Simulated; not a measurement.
# ZrPbO3 (model cell, started as cubic perovskite with Zr in the octahedra): following an unstable mode

Aim: this structure of ZrPbO3 (model cell, started as cubic perovskite with Zr in the octahedra) is to be tested for unstable modes, and one is followed downhill.

Calculated with an electronic-structure code; DFT LDA, scalar-relativistic, plane waves, PAW; PAW set soft_1.

## 1. The structure

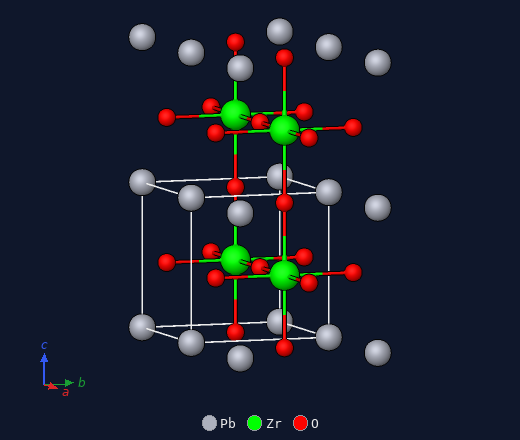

The starting structure, seen slightly off an axis (lead light grey, zirconium green, oxygen red). 2×1×2 cells are drawn. Some periodic images of atoms are drawn too.

As a file:

```cif
data_structure
_symmetry_space_group_name_H-M 'P 1'
_symmetry_Int_Tables_number 1
_cell_length_a 4.1084
_cell_length_b 4.1084
_cell_length_c 4.1084
_cell_angle_alpha 90.000
_cell_angle_beta 90.000
_cell_angle_gamma 90.000
_cell_volume 69.35
loop_
_atom_site_label
_atom_site_type_symbol
_atom_site_fract_x
_atom_site_fract_y
_atom_site_fract_z
_atom_site_occupancy
Pb1 Pb 0.00000 0.00000 0.00000 1
Zr2 Zr 0.50000 0.50000 0.50000 1
O3 O 0.50000 0.50000 0.00000 1
O4 O 0.50000 0.00000 0.50000 1
O5 O 0.00000 0.50000 0.50000 1
```

## 2. Response at finite wavevector

The cell comes from relaxations at this level that are not shown. Stability and thermal properties need the whole zone. Linear response on a 4×4×4 q mesh gives force constants as far as a supercell of that size would, and the tensors from the zone-centre run are typed in so that the long-range dipole term is interpolated apart.

The input, input.yaml:

```yaml
crystal:
  lattice:
    - [4.108431557, 0.0, 0.0]
    - [0.0, 4.108431557, 0.0]
    - [0.0, 0.0, 4.108431557]
  atoms:
    - { symbol: Pb, position: [0.0, 0.0, 0.0] }
    - { symbol: Zr, position: [0.5, 0.5, 0.5] }
    - { symbol: O, position: [0.5, 0.5, 0.0] }
    - { symbol: O, position: [0.5, 0.0, 0.5] }
    - { symbol: O, position: [0.0, 0.5, 0.5] }
kpoints:
  mp_grid: { grid: [12, 12, 12] }
hamiltonian:
  xc: lda
  pseudopotentials: { kind: paw, paw: { folder: soft_1 }, xc_functional: pbe }
scf:
  occupations: { method: fixed }
output:
  eigenvalues: true
phonons:
  method: dfpt
  qmesh: [4, 4, 4]
  temperatures: { t_max: 1000, t_step: 50 }
  qpath:
    path:
      - [[0.0, 0.0, 0.0], [0.0, 0.5, 0.0], [0.5, 0.5, 0.0], [0.0, 0.0, 0.0], [0.5, 0.5, 0.5], [0.0, 0.5, 0.0]]
      - [[0.5, 0.5, 0.5], [0.5, 0.5, 0.0]]
    npoints: 10
  non_analytic_term:
    high_frequency_dielectric_tensor: [[6.9289, 0.0, 0.0], [0.0, 6.9289, 0.0], [0.0, 0.0, 6.9289]]
    born_effective_charges:
      - { species: Pb, tensor: [[3.9224, 0.0, 0.0], [0.0, 3.9224, 0.0], [0.0, 0.0, 3.9224]] }
      - { species: Zr, tensor: [[5.9156, 0.0, 0.0], [0.0, 5.9156, 0.0], [0.0, 0.0, 5.9156]] }
      - { species: O, tensor: [[-2.4858, 0.0, 0.0], [0.0, -2.4858, 0.0], [0.0, 0.0, -4.8664]] }
      - { species: O, tensor: [[-2.4858, 0.0, 0.0], [0.0, -4.8664, 0.0], [0.0, 0.0, -2.4858]] }
      - { species: O, tensor: [[-4.8664, 0.0, 0.0], [0.0, -2.4858, 0.0], [0.0, 0.0, -2.4858]] }
    source: "zone-centre run at this cell"
```

Command:

```console
$ dft run input.yaml --threads 4 --pin off --max-ram 16384MiB --backend cpu --events-out ev --progress --plain --runs-dir out
```

Numbers of over 12 decimals in the logs are rounded to 6 here.

What it wrote:

```text
Engine: dft, aarch64-unknown-linux-gnu
Pseudopotentials: kind: paw
Pseudopotential: Pb, paw, valence charge 14, recommended cutoff 420 eV (normal), soft_1/Pb.paw
Pseudopotential: Zr, paw, valence charge 12, recommended cutoff 420 eV (normal), soft_1/Zr.paw
Pseudopotential: O, paw, valence charge 6, recommended cutoff 420 eV (normal), soft_1/O.paw
Functional definition: SPW92
  exchange = slater_x
  correlation = pw_c
Crystal: 5 atoms, lattice volume = 69.347 Å³
Basis set: ecut = 420 eV, 1357 PW (Γ), exchange–correlation on 60×60×60 points (8 copies of the dense FFT grid, shifted against one another)
Bands: 27, of which v1, the nominal top of the filled ones, is band 22 counted from 1 (21 counted from 0)
Symmetry: 48 space group operations
k-points: 84 of 1728
Non-local potential: Pb, projectors of the file, l = 0: 2, l = 1: 2, l = 2: 2, l = 3: 1
Non-local potential: Zr, projectors of the file, l = 0: 3, l = 1: 2, l = 2: 2, l = 3: 1
Non-local potential: O, projectors of the file, l = 0: 2, l = 1: 2, l = 2: 1
PAW form: soft (Blöchl's): semilocal exchange-correlation on the pseudo side does not see the compensation charge
PAW frozen core: Pb, regenerated for the run's functional, and the local potential with it (the file was generated under x = pbe(κ = 0.804, μ = 0.219515), c = pbe(β = 0.066725))
PAW frozen core: Zr, regenerated for the run's functional, and the local potential with it (the file was generated under x = pbe(κ = 0.804, μ = 0.219515), c = pbe(β = 0.066725))
PAW frozen core: O, regenerated for the run's functional, and the local potential with it (the file was generated under x = pbe(κ = 0.804, μ = 0.219515), c = pbe(β = 0.066725))
PAW one-centre angular grid: Pb, 590 points (default); XC on 64 Gauss nodes
PAW one-centre angular grid: Zr, 590 points (default); XC on 64 Gauss nodes
PAW one-centre angular grid: O, 110 points (default); XC on 64 Gauss nodes
Initial density: superposition of atomic densities (chi_scale 0.1, normalization cell, long waves kept (reshape's long-wave potential 0.00 eV rms))
Initial wavefunctions: pseudopotential atomic-orbital guess
Functional: x = slater, c = lda
SCF iter   1: F=—  HF=-17353.761290 eV  |F-HF|=—  |Δ(HF+E_count)|=         —  Δρ=5.74e-2  dr2=4.06e0  ethr=3.10e-3  ⟨swp⟩=4.5  Hψ=8355  notcnv=0  defer=205
preconditioner: auto → Resta (q_TF=auto, 2.529 Å⁻¹)  ε∞=4.4  [insulator: Δε(μ)=2.468 eV  Ē_g=15.656 eV  n_scr=18 (ndim 8)  ℏωp=28.9 eV  f_vac=0.000  ε∞_Penn≈4.4]
SCF iter   2: F=—  HF=-17352.718992 eV  |F-HF|=—  |Δ(HF+E_count)|=    1.04e0  Δρ=3.27e-2  dr2=1.18e0  ethr=3.10e-3  ⟨swp⟩=3.2  Hψ=4682  notcnv=0  defer=163
SCF iter   3: F=—  HF=-17352.307646 eV  |F-HF|=—  |Δ(HF+E_count)|=   4.11e-1  Δρ=1.63e-2  dr2=2.03e-1  ethr=2.69e-3  ⟨swp⟩=2.9  Hψ=4128  notcnv=0  defer=196
SCF iter   4: F=—  HF=-17352.259142 eV  |F-HF|=—  |Δ(HF+E_count)|=   4.85e-2  Δρ=4.53e-3  dr2=8.39e-3  ethr=4.62e-4  ⟨swp⟩=2.7  Hψ=3663  notcnv=0  defer=240
SCF iter   5: F=—  HF=-17352.257696 eV  |F-HF|=—  |Δ(HF+E_count)|=   1.45e-3  Δρ=6.90e-4  dr2=4.45e-4  ethr=1.91e-5  ⟨swp⟩=2.1  Hψ=3627  notcnv=0  defer=242
SCF iter   6: F=—  HF=-17352.257645 eV  |F-HF|=—  |Δ(HF+E_count)|=   5.07e-5  Δρ=2.00e-4  dr2=2.91e-5  ethr=1.01e-6  ⟨swp⟩=2.5  Hψ=3489  notcnv=0  defer=239
SCF iter   7: F=—  HF=-17352.257642 eV  |F-HF|=—  |Δ(HF+E_count)|=   3.24e-6  Δρ=4.08e-5  dr2=1.38e-6  ethr=6.61e-8  ⟨swp⟩=2.1  Hψ=3106  notcnv=0  defer=192
SCF iter   8: F=—  HF=-17352.257641 eV  |F-HF|=—  |Δ(HF+E_count)|=   1.31e-6  Δρ=4.37e-6  dr2=1.37e-8  ethr=3.13e-9  ⟨swp⟩=2.0  Hψ=3230  notcnv=0  defer=99
SCF iter   9: F=—  HF=-17352.257641 eV  |F-HF|=—  |Δ(HF+E_count)|=   1.43e-9  Δρ=9.10e-7  dr2=5.37e-10  ethr=3.12e-11  ⟨swp⟩=2.0  Hψ=3606  notcnv=0  defer=99
SCF iter  10: F=—  HF=-17352.257641 eV  |F-HF|=—  |Δ(HF+E_count)|=  1.09e-10  Δρ=1.25e-7  dr2=1.09e-11  ethr=1.22e-12  ⟨swp⟩=1.5  Hψ=2591  notcnv=0  defer=99
SCF iter  11: F=-17352.257641 eV  HF=-17352.257641 eV  |F-HF|=0.00e0  |Δ(HF+E_count)|=  3.64e-12  Δρ=2.11e-8  dr2=2.06e-13  ethr=1.00e-12  ⟨swp⟩=11.6  Hψ=12885  notcnv=0
SCF 1 converged in 11 iterations: F = -17352.257641 eV  dr2 = 2.06e-13
  greatest PAW one-centre occupation: 0.995 electrons in one spin orbital (limit 2), on the Zr atom at site 1 (counted from 0), in its partial waves of l = 0
NSCF: frozen V_eff on 84 k-points
NSCF: frozen V_eff on 343 k-points
DFPT response loops at q = (0, 0, 0) (fractional): preconditioner auto → none (the input reference at scf.mixing.eps_inf says where Resta's filter doesn't serve); β = 0.50; Broyden in place of MSR1
NSCF: frozen V_eff on 1176 k-points
DFPT response loops at q = (0, 0, 0.25) (fractional): preconditioner auto → Resta (q_TF=auto, 2.529 Å⁻¹)  ε∞=5.0 (no band partly filled); β = 1.00, the filter's whole step (`scf.mixing.beta` (0.50) is not read by the response loops at its default; to damp them type it under 1.00, their step now; it binds the ground state too); Broyden in place of MSR1
NSCF: frozen V_eff on 686 k-points
DFPT response loops at q = (0, 0, -0.5) (fractional): mixed as the last ones told, above
NSCF: frozen V_eff on 2016 k-points
DFPT response loops at q = (0, 0.25, 0.25) (fractional): mixed as the last ones told, above
NSCF: frozen V_eff on 1176 k-points
DFPT response loops at q = (0, 0.25, -0.5) (fractional): mixed as the last ones told, above
NSCF: frozen V_eff on 686 k-points
DFPT response loops at q = (0, -0.5, -0.5) (fractional): mixed as the last ones told, above
NSCF: frozen V_eff on 3456 k-points
DFPT response loops at q = (0.25, 0.25, 0.25) (fractional): mixed as the last ones told, above
NSCF: frozen V_eff on 2016 k-points
DFPT response loops at q = (0.25, 0.25, -0.5) (fractional): mixed as the last ones told, above
NSCF: frozen V_eff on 1176 k-points
DFPT response loops at q = (0.25, -0.5, -0.5) (fractional): mixed as the last ones told, above
NSCF: frozen V_eff on 686 k-points
DFPT response loops at q = (-0.5, -0.5, -0.5) (fractional): mixed as the last ones told, above
SCF converged after 11 iterations
Free energy (F): -17352.257641 eV
Harris-Foulkes:  -17352.257641 eV  (|F-HF|=0.00e0)
Internal energy: -17352.257641 eV  (E = F + TS)
E sigma→0 (E₀):  -17352.257641 eV
Fermi energy:    9.786113 eV
--- Per-component energies (eV) ---
  E_band       = -110.516276
  E_kinetic    = 1113.215504
  E_local      = -2391.420308  (includes V_loc(G=0)·N_el)
  E_nonlocal   = 548.242943
  E_hartree    = 855.115358
  E_xc         = -572.310982
  E_vxc        = -596.719399  (∫ρ·V_xc dr)
  E_paw        = -13398.300134  (= ΣΔE_a)
  E_vpaw       = -494.068081  (= ΣTr[D̂ρ^β])
  E_aug_tail   = 0.002343  (compensation charges beyond the density's cutoff)
  E_ewald      = -3507.385905
  E_core_change = 0.583541  (= ΣΔE_core)
  E_smearing   = -0.000000  (= −TS)
  E_closure    = 0.000000  (closes the sum)
  Σ components = -17352.257641   (vs F -17352.257641, Δ=0.00e0)
--- Band table (eV; the first three rows and the last of 84) ---
  k-point 0: bands = [... 18 lower, 8.6921, 9.4279, 9.4279, 9.4279, 13.5092, 13.5092, 13.5092, 16.3548, ... 1 higher]
  k-point 1: bands = [... 18 lower, 8.6745, 9.2114, 9.4125, 9.4125, 13.5120, 13.6604, 13.6604, 15.9185, ... 1 higher]
  k-point 2: bands = [... 18 lower, 8.6271, 8.7801, 9.3865, 9.3865, 13.5198, 14.0505, 14.0505, 15.0317, ... 1 higher]
  k-point 83: bands = [... 18 lower, 6.2055, 9.7360, 9.7360, 9.7360, 15.5405, 15.5405, 15.5405, 17.2421, ... 1 higher]
--- Phonons (Γ-DFPT): 4 representative perturbations + reference (Σ response iterations 13) ---
  ASR residual: 9.928e-6 → 0.000e0 eV/Å²; symmetrization residual: 2.023e-6 eV/Å²
  ASR residual per site (eV/Å²): 3.27e-6 5.32e-6 9.93e-6 9.93e-6 9.93e-6
  Γ frequencies (cm⁻¹): -143.31 -143.31 -143.31 0.00 0.00 0.00 27.72 27.72 27.72 152.58 152.58 152.58 575.33 575.33 575.33
--- Phonons (arbitrary-q DFPT): 10 irreducible q on the 4×4×4 mesh ---
  q = [0.0000, 0.0000, 0.0000] (star 1, of the zone-centre solve; hermiticity 2.35e-7, symmetrization 6.06e-13): -143.31 -143.31 -143.31 -0.00 0.00 0.00 27.72 27.72 27.72 152.58 152.58 152.58 575.33 575.33 575.33
  q = [0.0000, 0.0000, 0.2500] (star 6, 9 solved perturbations in 4536 linear systems a pass and spin channel, the states on 588 of 1728 k-point pairs; hermiticity 1.95e-7, symmetrization 1.62e-13): -104.58 -104.58 28.37 28.37 74.76 87.41 118.29 118.29 157.30 157.30 169.66 348.49 573.40 573.40 747.36
  q = [0.0000, 0.0000, -0.5000] (star 3, 9 solved perturbations in 2646 linear systems a pass and spin channel, the states on 343 of 1728 k-point pairs; hermiticity 1.53e-7, symmetrization 1.46e-13): -58.62 -58.62 35.05 35.05 92.44 114.73 134.49 134.49 190.15 190.15 211.45 381.54 571.01 571.01 773.02
  q = [0.0000, 0.2500, 0.2500] (star 12, 9 solved perturbations in 7686 linear systems a pass and spin channel, the states on 1008 of 1728 k-point pairs; hermiticity 2.09e-7, symmetrization 2.31e-13): -133.35 -79.89 -68.11 18.02 93.59 105.66 145.86 151.67 162.51 217.83 244.61 348.06 571.08 609.63 777.92
  q = [0.0000, 0.2500, -0.5000] (star 12, 15 solved perturbations on 588 of 1728 k-point pairs; hermiticity 1.90e-7, symmetrization 8.51e-15): -134.04 -70.39 -68.25 -41.54 108.87 123.49 155.32 163.90 199.55 245.25 282.56 367.59 568.42 615.44 801.40
  q = [0.0000, -0.5000, -0.5000] (star 3, 9 solved perturbations in 2646 linear systems a pass and spin channel, the states on 343 of 1728 k-point pairs; hermiticity 1.76e-7, symmetrization 7.15e-14): -187.26 -99.48 -99.48 -17.90 116.79 139.01 139.01 207.95 207.95 314.08 314.08 353.40 565.54 629.82 827.51
  q = [0.2500, 0.2500, 0.2500] (star 8, 4 solved perturbations in 4536 linear systems a pass and spin channel, the states on 1728 of 1728 k-point pairs; hermiticity 1.46e-7, symmetrization 2.56e-13): -121.71 -115.78 -115.78 -11.88 -11.88 27.14 215.41 215.41 217.06 247.93 247.93 338.99 605.51 605.51 803.85
  q = [0.2500, 0.2500, -0.5000] (star 12, 9 solved perturbations in 7686 linear systems a pass and spin channel, the states on 1008 of 1728 k-point pairs; hermiticity 2.00e-7, symmetrization 1.27e-13): -143.18 -119.58 -93.44 -55.81 -51.80 40.70 214.85 228.20 258.41 264.61 282.14 350.09 601.43 615.99 823.73
  q = [0.2500, -0.5000, -0.5000] (star 6, 9 solved perturbations in 4536 linear systems a pass and spin channel, the states on 588 of 1728 k-point pairs; hermiticity 1.38e-7, symmetrization 2.99e-13): -190.06 -135.10 -135.10 -40.69 -40.69 -33.80 227.16 263.89 263.89 310.58 310.58 327.97 603.12 624.74 843.51
  q = [-0.5000, -0.5000, -0.5000] (star 1, 4 solved perturbations in 931 linear systems a pass and spin channel, the states on 343 of 1728 k-point pairs; hermiticity 2.07e-8, symmetrization 2.65e-13): -192.97 -192.97 -192.97 -55.14 -55.14 -55.14 296.16 296.16 296.16 302.67 302.67 302.67 619.61 619.61 857.66
  sum rule: each row above includes the acoustic sum rule's correction from the zone centre's row sums; it moved no ω² by more than (0.41 cm⁻¹)²
  mesh force constants: q→R imaginary residual 1.43e-18; ASR residual 9.928e-6 → 0.000e0 eV/Å²; symmetrization residual 2.487e-14 eV/Å²
  interpolated dispersion: 63 rows × 15 modes
  density of states and harmonic sums: on the 16×16×16 q-mesh, interpolated from the force constants of a 4×4×4 supercell (with the dipole–dipole term of supplied tensors)
  largest difference from the sums on the solved wave vectors: F 4.42e-2 eV, S 6.28e-5 and C_V 1.88e-5 eV/K
  zero-point energy: 0.220577 eV/cell   skipped modes (ω ≤ 0): 642, of them read as no rigid motion or as one in doubt: 639 (3.878e0 modes/cell left out, lowest -192.97 cm⁻¹)   left out of the sums: 2.59e-1 of the cell's modes: C_V's classical limit lies that fraction below 3 k_B per atom; for a crystal, a wire or a layer, F and S can be off by more, and a phonons.interpolated_qmesh denser along its periods is the remedy for the sampling
```

The job ended after 40 min (4 threads of Arm Neoverse V1, shared host; peak memory 6.9 GiB).

The column dr2 measures how far the density is from self-consistency, as an energy; F and HF (Harris–Foulkes) agree once it is small.

Numbers from this step:

| Property | Result |
| --- | --- |
| gap on the k-mesh | 2.365 eV |
| volume per atom | 13.87 Å³ |
| sum-rule residual before enforcement | 9.93e-6 eV/Å² |
| lowest frequency on the path | -193.0 cm⁻¹ |
| point group | m-3m |
| highest frequency on the path or at a solved wavevector | 857.7 cm⁻¹ |
| highest optical mode at the zone centre (no LO-TO term) | 575.3 cm⁻¹ |
| lowest optical zone-centre mode | -143.3 cm⁻¹ |
| lowest mode on the q mesh (acoustic modes at Γ apart) | -193.0 cm⁻¹ |

Frequencies (cm⁻¹) solved at each irreducible wavevector; negative means imaginary. Frequencies by wavevector, by row:

| q in reciprocal lattice units | star | mode 1 | mode 2 | mode 3 | mode 4 | mode 13 | mode 14 | mode 15 |
| --- | --- | --- | --- | --- | --- | --- | --- | --- |
| 0 0 0 | 1 | -143.3 | -143.3 | -143.3 | 0 | 575.3 | 575.3 | 575.3 |
| 0 0 0.25 | 6 | -104.6 | -104.6 | 28.4 | 28.4 | 573.4 | 573.4 | 747.4 |
| 0 0 -0.5 | 3 | -58.6 | -58.6 | 35 | 35 | 571 | 571 | 773 |
| 0 0.25 0.25 | 12 | -133.3 | -79.9 | -68.1 | 18 | 571.1 | 609.6 | 777.9 |
| 0 0.25 -0.5 | 12 | -134 | -70.4 | -68.2 | -41.5 | 568.4 | 615.4 | 801.4 |
| 0 -0.5 -0.5 | 3 | -187.3 | -99.5 | -99.5 | -17.9 | 565.5 | 629.8 | 827.5 |
| 0.25 0.25 0.25 | 8 | -121.7 | -115.8 | -115.8 | -11.9 | 605.5 | 605.5 | 803.9 |
| 0.25 0.25 -0.5 | 12 | -143.2 | -119.6 | -93.4 | -55.8 | 601.4 | 616 | 823.7 |
| 0.25 -0.5 -0.5 | 6 | -190.1 | -135.1 | -135.1 | -40.7 | 603.1 | 624.7 | 843.5 |
| -0.5 -0.5 -0.5 | 1 | -193 | -193 | -193 | -55.1 | 619.6 | 619.6 | 857.7 |

Interpolated from a 4×4×4 q mesh, with the LO-TO term (at Γ the limit along the path; where Γ stands inside the path, tables give the limit on arrival). Phonon branches along the path, in cm⁻¹:

| point | branch 1 | branch 2 | branch 3 | branch 4 | branch 12 | branch 13 | branch 14 | branch 15 |
| --- | --- | --- | --- | --- | --- | --- | --- | --- |
| Γ | -143 | -143 | 0 | 0 | 320 | 575 | 575 | 708 |
| X | -59 | -59 | 35 | 35 | 382 | 571 | 571 | 773 |
| M | -187 | -100 | -100 | -18 | 353 | 566 | 630 | 828 |
| Γ | -143 | -143 | 0 | 0 | 320 | 575 | 575 | 708 |
| R | -193 | -193 | -193 | -55 | 303 | 620 | 620 | 858 |
| X | -59 | -59 | 35 | 35 | 382 | 571 | 571 | 773 |
| jump to R | -193 | -193 | -193 | -55 | 303 | 620 | 620 | 858 |
| M | -187 | -100 | -100 | -18 | 353 | 566 | 630 | 828 |

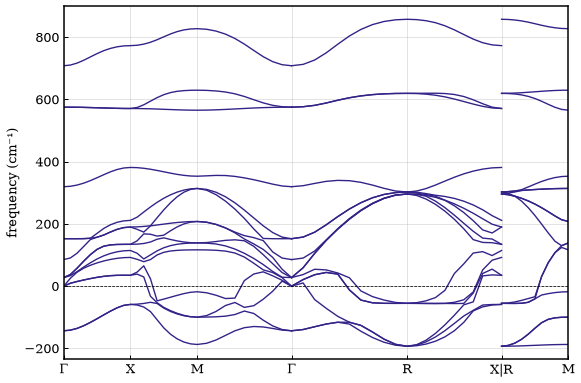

Phonon branches along the path.

Symmetry leaves 10 wavevectors to solve. The lowest mode among them, the acoustic zeros apart, lies at q = (-0.5, -0.5, -0.5) and is imaginary, 193.0i cm⁻¹, so the energy falls along it.

## 3. The mode frozen in, largest atomic shift 0 Å

The mode followed lies at q = (-0.5, -0.5, -0.5) with frequency 193.0i cm⁻¹ and is 3-fold degenerate, the softest among the wavevectors solved. At small amplitude the distorted cell has space group no. 74 by a symmetry search on the positions. The undistorted cell that holds it gives the zero of energy on the same k mesh.

System of this step: ZrPbO3 (model cell, started as cubic perovskite with Zr in the octahedra). Symmetry: Pm-3m, No. 221, cubic system. Conventional cell: a = 4.108 Å, b = 4.108 Å, c = 4.108 Å, α = 90.00°, β = 90.00°, γ = 90.00°. Nearest to Pb lie 12 O at 2.91 Å. Nearest to Zr lie 6 O at 2.05 Å. Nearest to O lie 2 Zr at 2.05 Å. Farther neighbours and most contacts between anions are not listed.

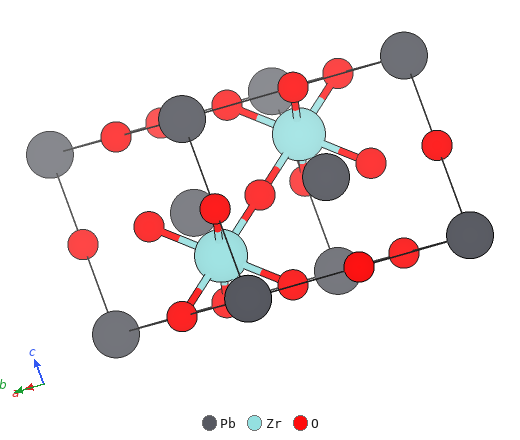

The cell of this step (lead dark grey, zirconium light teal, oxygen red). Some periodic images of atoms are drawn too.

The input, input.yaml:

```yaml
crystal:
  lattice:
    - [4.108431557, 4.108431557, 0.0]
    - [4.108431557, 0.0, 4.108431557]
    - [4.108431557, 0.0, -4.108431557]
  atoms:
    - { symbol: Pb, position: [0.0, 0.0, 0.0] }
    - { symbol: Pb, position: [0.0, 0.5, 0.5] }
    - { symbol: Zr, position: [0.5, 0.25, 0.75] }
    - { symbol: Zr, position: [0.5, 0.75, 0.25] }
    - { symbol: O, position: [0.5, 0.0, 0.0] }
    - { symbol: O, position: [0.5, 0.5, 0.5] }
    - { symbol: O, position: [0.0, 0.5, 0.0] }
    - { symbol: O, position: [0.0, 0.0, 0.5] }
    - { symbol: O, position: [0.5, 0.0, 0.5] }
    - { symbol: O, position: [0.5, 0.5, 0.0] }
kpoints:
  mp_grid: { grid: [8, 8, 8] }
hamiltonian:
  xc: lda
  pseudopotentials: { kind: paw, paw: { folder: soft_1 }, xc_functional: pbe }
scf:
  occupations: { method: gaussian, width: 0.02 }
output:
  forces: true
  stress: true
  eigenvalues: true
```

What it wrote:

```text
[...]
Crystal: 10 atoms, lattice volume = 138.694 Å³
Basis set: ecut = 420 eV, 2733 PW (Γ)
Bands: 54, of which v1, the nominal top of the filled ones, is band 44 counted from 1 (43 counted from 0)
Symmetry: 96 space group operations
[...]
k-points: 29 of 512
[...]
k-point 0: bands = [... 40 lower, 9.4278, 9.7359, 9.7359, 9.7359, 13.5091, 13.5091, 13.5091, 15.5405, ... 4 higher]
  k-point 1: bands = [... 40 lower, 9.3220, 9.6740, 9.6740, 9.6915, 13.6524, 13.6921, 13.6921, 15.0774, ... 4 higher]
  k-point 2: bands = [... 40 lower, 9.0587, 9.4956, 9.4956, 9.5671, 13.8944, 14.0993, 14.1662, 14.1662, ... 4 higher]
  k-point 28: bands = [... 40 lower, 9.1728, 9.1728, 9.3538, 9.3538, 13.2826, 13.2826, 14.6046, 14.6046, ... 4 higher]
[key lines of the parts left out:]
SCF converged after 7 iterations
Free energy (F): -34704.515210 eV
Fermi energy:    10.968769 eV
P = ⅓ Tr σ = -0.0028 GPa (-0.028 kbar)
```

It took 3.5 s on 4 threads; peak memory 0.55 GiB.

Numbers from this step:

```yaml
pressure: -0.002793 GPa
energy_from_the_undistorted_cell: 0 meV/atom
```

At this level the gap is 2.37 eV on the k-mesh of the self-consistent run, which can miss the band edges.

(Part 1 of 2 ends here.)

[Logs are printed without paths, hosts, clocks, repeated set-up lines and the standing remarks that a program may print on its own settings, such as how far it seeks lower states.]

[Hosts, paths, dates, database ids (printed as entryN), source tags and the programs' standing remarks are cut or masked in the printed files.]
